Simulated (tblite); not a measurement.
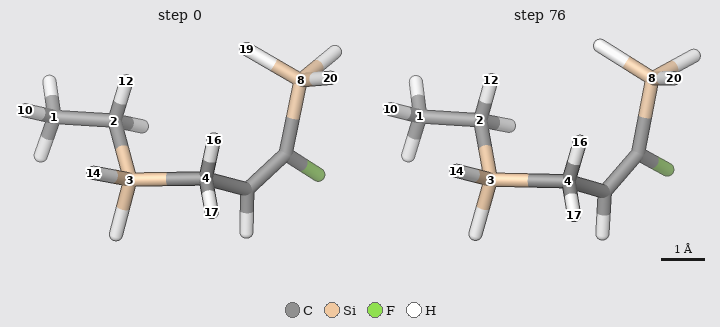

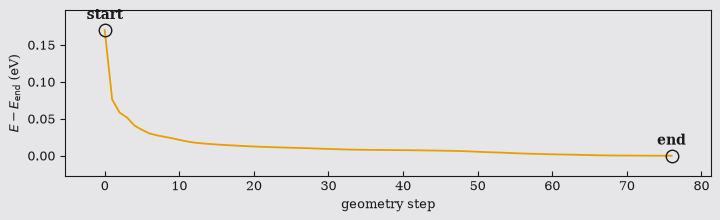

First and last geometry of a relaxation of C5H13FSi2, with the history of the run. A stick model, seen at a tilt.

Computed with GFN2-xTB geometry optimisation, gas phase in tblite. 

Read the history and describe the run.

Answer. It converged. After 76 geometry steps the energy has fallen by 0.170 eV. The atom that moves furthest after the best rigid fit is an H atom (0.40 Å). Largest moves by element: H 0.40 Å, F 0.34 Å, Si 0.20 Å, C 0.19 Å. Some distances before and after: C–Si 1.870 → 1.917 Å, C–Si 1.846 → 1.891 Å, C–C 1.510 → 1.480 Å, H–Si 1.480 → 1.460 Å. Bond angles that change, for instance: C–Si–H 111.1° → 107.0°, Si–C–C 114.7° → 110.8°, C–C–C 128.1° → 124.3°.

Timing: the GFN2-xTB geometry optimisation behind this (21 atoms in its input) took 1.2 s on one thread of Arm Neoverse N1, with a peak memory of 0.18 GiB. The host was shared with other jobs, which can slow a run.
